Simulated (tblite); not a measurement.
## Geometry relaxation, with input and output: C2H6Cl2Ge

The run: geometry relaxation of C2H6Cl2Ge. Method and program: GFN2-xTB geometry optimisation, gas phase (tblite 0.8.0).

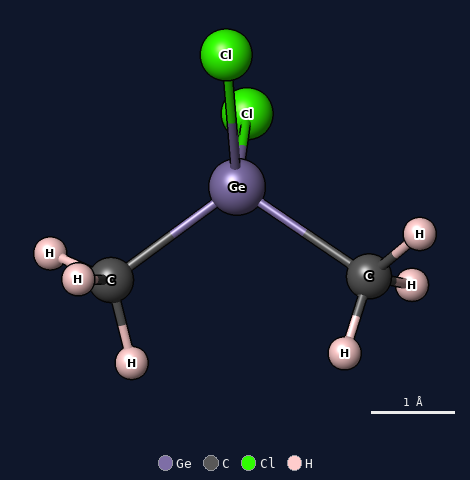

**Figure 1.** The input geometry (ball-and-stick view, seen at a tilt). Sticks mark near contacts. Bond lengths as drawn: Cl–Ge 2.20 to 2.22 Å, C–Ge 1.90 to 1.95 Å and C–H 1.02 to 1.07 Å.

## Input
```
{"job": {"kind": "relax", "xc": "GFN2-xTB", "basis": "xTB"}, "charge": 0, "multiplicity": 1}
Ge    -0.260304     1.877257     0.416116
C      0.705555     0.569766    -0.667270
C     -2.057956     1.946258    -0.189379
Cl    -0.214889     1.271247     2.525780
Cl     0.698383     3.870219     0.177136
H      1.373717     1.080540    -1.286276
H      1.249437    -0.071622    -0.009489
H      0.023251     0.045451    -1.241581
H     -2.116705     1.691620    -1.223744
H     -2.665810     1.295019     0.356939
H     -2.435619     2.891776    -0.076571
```

The first line tells a small driver script what to run in tblite; the rest is the geometry in Å.

Run on 1 CPU thread, shared host.

Command:
```bash
OMP_NUM_THREADS=1 python <driver script> task.json out
```

## What the program printed
```
step      E/eV     max force
  0    -501.96290    2.568
  1    -502.18914    1.175
  2    -502.27128    0.532
  3    -502.29190    0.325
  4    -502.30684    0.474
  5    -502.32582    0.575
  6    -502.34265    0.423
  7    -502.35240    0.204
  8    -502.35687    0.193
  9    -502.36045    0.187
 10    -502.36434    0.227
 11    -502.36761    0.170
 12    -502.36962    0.130
 13    -502.37105    0.139
 14    -502.37288    0.183
 15    -502.37536    0.206
 16    -502.37774    0.177
 17    -502.37936    0.114
 18    -502.38046    0.105
 19    -502.38140    0.107
 20    -502.38242    0.100
 21    -502.38349    0.106
 22    -502.38458    0.119
 23    -502.38585    0.130
 24    -502.38740    0.159
 25    -502.38913    0.151
 26    -502.39071    0.128
 27    -502.39188    0.118
 28    -502.39264    0.099
 29    -502.39314    0.076
 30    -502.39345    0.053
 31    -502.39361    0.032
 32    -502.39368    0.019
 33    -502.39371    0.015
 34    -502.39374    0.017
 35    -502.39378    0.021
 36    -502.39385    0.034
 37    -502.39396    0.049
 38    -502.39414    0.059
 39    -502.39439    0.062
 40    -502.39477    0.071
 41    -502.39535    0.095
 42    -502.39617    0.098
 43    -502.39714    0.101
 44    -502.39809    0.097
 45    -502.39904    0.109
 46    -502.39941    0.165
 47    -502.40060    0.206
 48    -502.40187    0.063
 49    -502.40282    0.051
 50    -502.40398    0.086
 51    -502.40440    0.059
 52    -502.40491    0.056
 53    -502.40638    0.126
 54    -502.40744    0.144
 55    -502.40865    0.127
 56    -502.40969    0.066
 57    -502.40994    0.065
 58    -502.41013    0.053
 59    -502.41041    0.055
 60    -502.41093    0.099
 61    -502.41128    0.060
 62    -502.41169    0.032
 63    -502.41184    0.029
 64    -502.41193    0.034
 65    -502.41204    0.028
 66    -502.41212    0.029
 67    -502.41217    0.022
 68    -502.41223    0.031
 69    -502.41235    0.040
 70    -502.41252    0.046
 71    -502.41277    0.043
 72    -502.41311    0.041
 73    -502.41345    0.035
 74    -502.41354    0.064
 75    -502.41228    0.134
 76    -502.41376    0.024
 77    -502.41383    0.022
 78    -502.41393    0.029
 79    -502.41398    0.020
 80    -502.41406    0.020
 81    -502.41435    0.045
 82    -502.41461    0.045
 83    -502.41469    0.063
 84    -502.41487    0.024
 85    -502.41495    0.023
 86    -502.41527    0.053
 87    -502.41539    0.039
 88    -502.41556    0.032
 89    -502.41597    0.031
 90    -502.41628    0.047
 91    -502.41648    0.035
 92    -502.41658    0.024
 93    -502.41664    0.021
 94    -502.41672    0.027
 95    -502.41689    0.038
 96    -502.41711    0.049
 97    -502.41732    0.039
 98    -502.41746    0.034
 99    -502.41754    0.031
100    -502.41761    0.030
101    -502.41768    0.025
102    -502.41781    0.029
103    -502.41791    0.028
104    -502.41805    0.033
105    -502.41817    0.028
106    -502.41828    0.024
107    -502.41839    0.033
108    -502.41851    0.037
109    -502.41865    0.056
110    -502.41880    0.040
111    -502.41900    0.030
112    -502.41916    0.040
113    -502.41937    0.051
114    -502.41951    0.046
115    -502.41962    0.031
116    -502.41968    0.017
117    -502.41971    0.013
118    -502.41972    0.012
119    -502.41974    0.013
120    -502.41976    0.014
121    -502.41978    0.018
122    -502.41981    0.020
123    -502.41984    0.021
124    -502.41988    0.025
125    -502.41994    0.022
126    -502.41999    0.018
127    -502.42002    0.013
128    -502.42003    0.013
129    -502.42004    0.008
130    -502.42005    0.006
```

## Trajectory as extended XYZ (Å, eV, eV/Å), 20 of the 27 frames kept, from step=0 to step=130
```
11
Properties=species:S:1:pos:R:3:forces:R:3 step=0 energy=-501.96290
Ge   -0.2603    1.8773    0.4161    1.4420   0.7040   1.1180
C     0.7056    0.5698   -0.6673    0.5040   0.4840   1.4410
C    -2.0580    1.9463   -0.1894    0.0260  -0.6430  -0.6480
Cl   -0.2149    1.2712    2.5258    0.0250   0.2960  -0.6360
Cl    0.6984    3.8702    0.1771   -0.3910  -0.7990   0.2010
H     1.3737    1.0805   -1.2863    1.0780   0.6140  -0.9700
H     1.2494   -0.0716   -0.0095    0.3740  -0.5800   0.1810
H     0.0233    0.0455   -1.2416   -1.1780  -1.1170  -0.9900
H    -2.1167    1.6916   -1.2237    0.0250  -0.2250  -0.7220
H    -2.6658    1.2950    0.3569   -0.8820  -1.0760   0.7840
H    -2.4356    2.8918   -0.0766   -1.0240   2.3430   0.2410
11
Properties=species:S:1:pos:R:3:forces:R:3 step=5 energy=-502.32582
Ge   -0.2196    1.9142    0.4588   -0.2600  -0.3520  -0.3720
C     0.7459    0.5679   -0.6573    0.0270   0.1100   0.2040
C    -2.1080    1.9698   -0.1907    0.1340  -0.0140   0.0210
Cl   -0.2031    1.3061    2.4913    0.0730   0.0970   0.1260
Cl    0.6752    3.8142    0.2083    0.0900   0.1440   0.1190
H     1.4268    1.0819   -1.3237    0.1220  -0.1140  -0.0550
H     1.2853   -0.1213   -0.0183    0.1260  -0.0590  -0.1150
H     0.0138    0.0196   -1.2411    0.0580  -0.0490  -0.0120
H    -2.1161    1.6852   -1.2443   -0.0800   0.1310   0.1800
H    -2.7018    1.2563    0.3752   -0.0660   0.1480  -0.0670
H    -2.4992    2.9735   -0.0765   -0.2230  -0.0410  -0.0300
11
Properties=species:S:1:pos:R:3:forces:R:3 step=15 energy=-502.37536
Ge   -0.2423    1.8880    0.4211   -0.0330  -0.1770  -0.0990
C     0.7878    0.5388   -0.6652   -0.0440   0.1230   0.1300
C    -2.1520    1.9916   -0.1892    0.1060  -0.0070   0.0220
Cl   -0.1701    1.3688    2.4914   -0.0150  -0.0040  -0.0480
Cl    0.6802    3.8002    0.2749    0.0070   0.0210  -0.0280
H     1.4751    1.0440   -1.3335    0.0310   0.0270  -0.0240
H     1.3483   -0.1400   -0.0310   -0.0170   0.0220   0.0220
H     0.0773   -0.0299   -1.2551    0.0160  -0.0640  -0.0190
H    -2.1850    1.7340   -1.2439   -0.0510   0.0120   0.0150
H    -2.7564    1.2871    0.3712   -0.0100  -0.0350  -0.0070
H    -2.5638    2.9847   -0.0589    0.0100   0.0820   0.0350
11
Properties=species:S:1:pos:R:3:forces:R:3 step=20 energy=-502.38242
Ge   -0.2517    1.8664    0.4003   -0.0240   0.0920   0.0030
C     0.7921    0.5387   -0.6640    0.0540  -0.0650  -0.0520
C    -2.1581    1.9956   -0.1886   -0.0480   0.0160   0.0050
Cl   -0.1698    1.3765    2.4726   -0.0290  -0.0570  -0.0050
Cl    0.6768    3.7879    0.2766   -0.0310  -0.0550  -0.0620
H     1.4823    1.0480   -1.3288    0.0160   0.0050   0.0140
H     1.3523   -0.1225   -0.0123    0.0460   0.0040   0.0290
H     0.1144   -0.0630   -1.2635   -0.0040   0.0170   0.0220
H    -2.2279    1.7536   -1.2454    0.0140   0.0420   0.0090
H    -2.7659    1.2880    0.3674    0.0060   0.0340   0.0160
H    -2.5456    2.9983   -0.0324    0.0000  -0.0330   0.0210
11
Properties=species:S:1:pos:R:3:forces:R:3 step=25 energy=-502.38913
Ge   -0.2681    1.8516    0.3681    0.0420  -0.1010   0.0410
C     0.8197    0.5247   -0.6657   -0.0220   0.0590   0.0640
C    -2.1782    2.0098   -0.1827   -0.0150   0.0080  -0.0050
Cl   -0.1889    1.3544    2.4402   -0.0290  -0.0470   0.0240
Cl    0.6596    3.7553    0.2394    0.0500   0.1290  -0.0620
H     1.5078    1.0502   -1.3203   -0.0040  -0.0440  -0.0160
H     1.3862   -0.0993    0.0192   -0.0030  -0.0110  -0.0510
H     0.1612   -0.1000   -1.2616    0.0550  -0.0190   0.0080
H    -2.2768    1.8051   -1.2432   -0.0100  -0.0020  -0.0290
H    -2.7833    1.3038    0.3744   -0.0290  -0.0390   0.0040
H    -2.5400    3.0121    0.0139   -0.0360   0.0680   0.0220
11
Properties=species:S:1:pos:R:3:forces:R:3 step=35 energy=-502.39378
Ge   -0.2723    1.8420    0.3583    0.0030  -0.0050   0.0210
C     0.8364    0.5213   -0.6591    0.0020  -0.0090  -0.0110
C    -2.1912    2.0226   -0.1758   -0.0150   0.0040  -0.0030
Cl   -0.2121    1.3225    2.4284    0.0000   0.0100  -0.0130
Cl    0.6549    3.7563    0.1943    0.0000   0.0010   0.0020
H     1.5206    1.0445   -1.3198   -0.0110  -0.0070   0.0000
H     1.4110   -0.0901    0.0299    0.0010   0.0070  -0.0040
H     0.1986   -0.1261   -1.2533    0.0020   0.0020   0.0120
H    -2.3052    1.8416   -1.2397    0.0100   0.0090  -0.0110
H    -2.7976    1.3078    0.3711    0.0070  -0.0090  -0.0040
H    -2.5439    3.0252    0.0474    0.0020  -0.0030   0.0110
11
Properties=species:S:1:pos:R:3:forces:R:3 step=40 energy=-502.39477
Ge   -0.2681    1.8409    0.3577   -0.0500   0.0230  -0.0070
C     0.8364    0.5117   -0.6588   -0.0290   0.0480   0.0430
C    -2.1897    2.0254   -0.1747    0.0220  -0.0100  -0.0250
Cl   -0.2200    1.3348    2.4271    0.0170  -0.0080   0.0340
Cl    0.6529    3.7619    0.1902   -0.0020  -0.0410  -0.0020
H     1.5001    1.0421   -1.3338    0.0110  -0.0430  -0.0220
H     1.4278   -0.0826    0.0308    0.0130   0.0150  -0.0140
H     0.1954   -0.1506   -1.2319    0.0050   0.0100  -0.0020
H    -2.2904    1.8802   -1.2456   -0.0140   0.0170  -0.0080
H    -2.7946    1.2857    0.3408    0.0230   0.0110  -0.0060
H    -2.5507    3.0179    0.0799    0.0050  -0.0240   0.0090
11
Properties=species:S:1:pos:R:3:forces:R:3 step=50 energy=-502.40398
Ge   -0.2640    1.8370    0.3677   -0.0440   0.0300  -0.0270
C     0.8252    0.4877   -0.6380   -0.0140   0.0080   0.0290
C    -2.1708    2.0394   -0.1946   -0.0340   0.0010  -0.0260
Cl   -0.2446    1.3959    2.4574    0.0260  -0.0220  -0.0540
Cl    0.6517    3.7491    0.1511    0.0530   0.0160   0.0070
H     1.3659    0.9747   -1.4443   -0.0200  -0.0060   0.0330
H     1.5372    0.0105    0.0291   -0.0030   0.0070  -0.0210
H     0.1723   -0.2710   -1.0594    0.0190  -0.0010   0.0240
H    -2.2378    2.1617   -1.2735    0.0110  -0.0110   0.0840
H    -2.7407    1.1629    0.1016    0.0020   0.0550  -0.0200
H    -2.5954    2.9198    0.2845    0.0030  -0.0780  -0.0300
11
Properties=species:S:1:pos:R:3:forces:R:3 step=55 energy=-502.40865
Ge   -0.2701    1.8467    0.3619    0.1210   0.0150  -0.0350
C     0.8181    0.4817   -0.6181    0.0000  -0.0690  -0.0380
C    -2.1697    2.0445   -0.2052   -0.1070   0.0340  -0.0160
Cl   -0.2389    1.4034    2.4446    0.0010  -0.0120   0.0170
Cl    0.6845    3.7446    0.1301   -0.0160  -0.0320   0.0170
H     1.2946    0.9382   -1.4821   -0.0490  -0.0290   0.0420
H     1.5902    0.0660    0.0260   -0.0680   0.0510  -0.0170
H     0.1703   -0.3257   -0.9545    0.0750   0.0510   0.0220
H    -2.2265    2.3011   -1.2588    0.0160  -0.0140   0.0170
H    -2.7219    1.1248   -0.0331    0.0410   0.0240   0.0020
H    -2.6317    2.8425    0.3709   -0.0140  -0.0190  -0.0120
11
Properties=species:S:1:pos:R:3:forces:R:3 step=60 energy=-502.41093
Ge   -0.2683    1.8543    0.3559    0.0140  -0.0270  -0.0070
C     0.8126    0.4777   -0.6100   -0.0060  -0.0130  -0.0200
C    -2.1746    2.0532   -0.2137   -0.0290  -0.0410   0.0040
Cl   -0.2286    1.4055    2.4403   -0.0150   0.0000  -0.0020
Cl    0.7071    3.7352    0.1254   -0.0050   0.0250   0.0070
H     1.2488    0.9092   -1.5054   -0.0090  -0.0060   0.0030
H     1.6112    0.1088    0.0271   -0.0090   0.0210   0.0000
H     0.1776   -0.3557   -0.8928    0.0090  -0.0230  -0.0010
H    -2.2246    2.3779   -1.2495    0.0000  -0.0050   0.0550
H    -2.7020    1.1068   -0.1113    0.0600   0.0790  -0.0010
H    -2.6602    2.7946    0.4155   -0.0120  -0.0090  -0.0390
11
Properties=species:S:1:pos:R:3:forces:R:3 step=70 energy=-502.41252
Ge   -0.2674    1.8578    0.3539    0.0250  -0.0110  -0.0090
C     0.8055    0.4697   -0.6063    0.0120  -0.0050  -0.0110
C    -2.1704    2.0616   -0.2183   -0.0140  -0.0210   0.0080
Cl   -0.2348    1.4058    2.4380   -0.0110   0.0010  -0.0060
Cl    0.7158    3.7364    0.1264   -0.0040   0.0050   0.0080
H     1.2017    0.8749   -1.5320   -0.0280   0.0020  -0.0030
H     1.6372    0.1533    0.0167   -0.0130  -0.0080  -0.0010
H     0.1855   -0.3929   -0.8329    0.0250   0.0150   0.0190
H    -2.2191    2.4481   -1.2311    0.0050  -0.0240  -0.0090
H    -2.6717    1.0987   -0.1752    0.0040   0.0440  -0.0130
H    -2.6832    2.7541    0.4425   -0.0020   0.0020   0.0150
11
Properties=species:S:1:pos:R:3:forces:R:3 step=75 energy=-502.41228
Ge   -0.2561    1.8688    0.3506   -0.0440  -0.0170  -0.0050
C     0.7964    0.4566   -0.5926    0.0360  -0.0590  -0.0480
C    -2.1544    2.0771   -0.2368   -0.0600   0.0260  -0.0180
Cl   -0.2664    1.4019    2.4302    0.0110   0.0040   0.0190
Cl    0.7309    3.7476    0.1465    0.0100  -0.0190   0.0020
H     1.0514    0.7857   -1.5987   -0.0110  -0.0560   0.1220
H     1.7114    0.2498   -0.0392   -0.0620   0.0250  -0.0870
H     0.2109   -0.4601   -0.6534    0.0750   0.1090   0.0010
H    -2.2043    2.5901   -1.1951    0.0030  -0.0400   0.0970
H    -2.6148    1.0969   -0.3348    0.0040   0.0710   0.0130
H    -2.7060    2.6531    0.5052    0.0380  -0.0440  -0.0970
11
Properties=species:S:1:pos:R:3:forces:R:3 step=80 energy=-502.41406
Ge   -0.2607    1.8629    0.3514   -0.0050  -0.0060  -0.0030
C     0.8017    0.4600   -0.5962   -0.0020   0.0050   0.0040
C    -2.1594    2.0735   -0.2321    0.0020  -0.0030   0.0030
Cl   -0.2613    1.4028    2.4327    0.0050  -0.0010   0.0120
Cl    0.7239    3.7425    0.1419    0.0080  -0.0080   0.0030
H     1.0917    0.8084   -1.5817   -0.0010   0.0040  -0.0110
H     1.6968    0.2246   -0.0283    0.0090   0.0130  -0.0010
H     0.2069   -0.4419   -0.6992    0.0030  -0.0120   0.0000
H    -2.2091    2.5511   -1.2050    0.0100  -0.0020  -0.0010
H    -2.6346    1.0996   -0.2894   -0.0200   0.0000   0.0020
H    -2.6968    2.6840    0.4876   -0.0090   0.0090  -0.0080
11
Properties=species:S:1:pos:R:3:forces:R:3 step=90 energy=-502.41628
Ge   -0.2738    1.8411    0.3591    0.0150  -0.0120  -0.0150
C     0.8053    0.4533   -0.5926    0.0280  -0.0300   0.0200
C    -2.1630    2.0869   -0.2436    0.0160   0.0060   0.0100
Cl   -0.2936    1.3728    2.4399    0.0060  -0.0050  -0.0120
Cl    0.7336    3.7120    0.1659   -0.0060  -0.0090   0.0100
H     0.9637    0.7408   -1.6278   -0.0190  -0.0060   0.0340
H     1.7725    0.3498   -0.1057   -0.0350   0.0000  -0.0290
H     0.2937   -0.5048   -0.5609    0.0230   0.0410  -0.0060
H    -2.1821    2.6165   -1.1901   -0.0150  -0.0050  -0.0170
H    -2.6574    1.1277   -0.3597    0.0180   0.0060   0.0070
H    -2.6999    2.6713    0.4972   -0.0310   0.0160  -0.0030
11
Properties=species:S:1:pos:R:3:forces:R:3 step=95 energy=-502.41689
Ge   -0.2760    1.8332    0.3633   -0.0200   0.0060   0.0000
C     0.8057    0.4521   -0.5910    0.0020   0.0300  -0.0240
C    -2.1618    2.0916   -0.2441   -0.0030   0.0070  -0.0020
Cl   -0.2979    1.3595    2.4414    0.0040  -0.0090   0.0050
Cl    0.7337    3.7010    0.1753    0.0090   0.0150   0.0100
H     0.9324    0.7324   -1.6323   -0.0040  -0.0100   0.0180
H     1.7841    0.3787   -0.1260    0.0210  -0.0170  -0.0050
H     0.3175   -0.5148   -0.5389   -0.0090  -0.0170   0.0070
H    -2.1730    2.6137   -1.1947   -0.0070   0.0040  -0.0230
H    -2.6621    1.1359   -0.3585    0.0080  -0.0190   0.0100
H    -2.7036    2.6842    0.4871   -0.0010   0.0100   0.0040
11
Properties=species:S:1:pos:R:3:forces:R:3 step=105 energy=-502.41817
Ge   -0.2761    1.8320    0.3817    0.0090  -0.0050   0.0010
C     0.7986    0.4565   -0.5922    0.0040   0.0210  -0.0170
C    -2.1520    2.0954   -0.2556   -0.0130  -0.0090   0.0100
Cl   -0.3085    1.3296    2.4549   -0.0120  -0.0040  -0.0250
Cl    0.7371    3.7029    0.2346    0.0040  -0.0050   0.0010
H     0.8477    0.7114   -1.6462    0.0050  -0.0130   0.0020
H     1.8078    0.4232   -0.1932    0.0150   0.0130   0.0110
H     0.3496   -0.5249   -0.4835   -0.0260   0.0010   0.0060
H    -2.1499    2.5743   -1.2292    0.0130  -0.0010  -0.0080
H    -2.6616    1.1402   -0.3321    0.0030   0.0000   0.0130
H    -2.6935    2.7270    0.4425   -0.0010   0.0020   0.0070
11
Properties=species:S:1:pos:R:3:forces:R:3 step=110 energy=-502.41880
Ge   -0.2756    1.8291    0.3862   -0.0030   0.0150  -0.0200
C     0.7990    0.4631   -0.5981   -0.0020  -0.0050   0.0180
C    -2.1483    2.0938   -0.2573    0.0040   0.0160   0.0050
Cl   -0.3232    1.3105    2.4512   -0.0070  -0.0230   0.0170
Cl    0.7377    3.7016    0.2704    0.0040   0.0010  -0.0100
H     0.8225    0.7031   -1.6551    0.0090   0.0160  -0.0360
H     1.8167    0.4477   -0.2196    0.0020  -0.0060   0.0070
H     0.3600   -0.5208   -0.4699    0.0030  -0.0070   0.0160
H    -2.1369    2.5272   -1.2525   -0.0120  -0.0040   0.0100
H    -2.6767    1.1470   -0.2872    0.0040  -0.0220  -0.0010
H    -2.6760    2.7653    0.4135   -0.0030   0.0190  -0.0040
11
Properties=species:S:1:pos:R:3:forces:R:3 step=115 energy=-502.41962
Ge   -0.2791    1.8299    0.3765    0.0200  -0.0170   0.0150
C     0.8072    0.4691   -0.6036   -0.0170   0.0040   0.0010
C    -2.1550    2.0983   -0.2532    0.0060  -0.0110  -0.0020
Cl   -0.3383    1.2738    2.4350    0.0000   0.0050  -0.0060
Cl    0.7421    3.6981    0.2804   -0.0010   0.0090   0.0000
H     0.8395    0.7066   -1.6616    0.0060   0.0080  -0.0120
H     1.8208    0.4598   -0.2145    0.0130   0.0000   0.0040
H     0.3736   -0.5169   -0.4747   -0.0050  -0.0100   0.0040
H    -2.1589    2.4842   -1.2667    0.0050   0.0000  -0.0240
H    -2.6917    1.1556   -0.2286   -0.0130   0.0020   0.0020
H    -2.6611    2.8090    0.3925   -0.0140   0.0090   0.0190
11
Properties=species:S:1:pos:R:3:forces:R:3 step=125 energy=-502.41994
Ge   -0.2789    1.8269    0.3808    0.0090  -0.0200   0.0010
C     0.8095    0.4724   -0.6079   -0.0160   0.0060   0.0110
C    -2.1556    2.0944   -0.2494   -0.0010  -0.0090   0.0040
Cl   -0.3347    1.2694    2.4392    0.0030   0.0070  -0.0120
Cl    0.7317    3.7012    0.2809    0.0040   0.0030   0.0050
H     0.8671    0.7360   -1.6585    0.0030   0.0090  -0.0170
H     1.8153    0.4396   -0.1995   -0.0010  -0.0050   0.0060
H     0.3588   -0.5103   -0.5134    0.0040   0.0020   0.0080
H    -2.1577    2.4350   -1.2798   -0.0060   0.0000   0.0080
H    -2.7089    1.1635   -0.1800    0.0010  -0.0030  -0.0060
H    -2.6474    2.8394    0.3693    0.0000   0.0090  -0.0060
11
Properties=species:S:1:pos:R:3:forces:R:3 step=130 energy=-502.42005
Ge   -0.2779    1.8278    0.3790   -0.0020   0.0020  -0.0010
C     0.8096    0.4742   -0.6094    0.0000  -0.0010  -0.0060
C    -2.1571    2.0913   -0.2468   -0.0030   0.0000   0.0000
Cl   -0.3282    1.2729    2.4371    0.0010   0.0020   0.0000
Cl    0.7309    3.7040    0.2782   -0.0020  -0.0050   0.0010
H     0.8889    0.7504   -1.6560    0.0020   0.0030   0.0030
H     1.8076    0.4230   -0.1835   -0.0020   0.0000  -0.0020
H     0.3461   -0.5042   -0.5347   -0.0010   0.0000   0.0040
H    -2.1636    2.4204   -1.2810    0.0000  -0.0020   0.0020
H    -2.7121    1.1623   -0.1652    0.0030   0.0020  -0.0010
H    -2.6451    2.8455    0.3640    0.0030  -0.0010  -0.0010
```

## Key numbers

```json
{"quantity": "outcome", "value": "converged"}
{"quantity": "total energy", "value": "−502.4200 eV"}
{"quantity": "wall time", "value": "1.4 s"}
{"quantity": "peak memory", "value": "0.18 GiB"}
```

Hardware: one thread of Arm Neoverse V1. The machine was shared with other jobs.
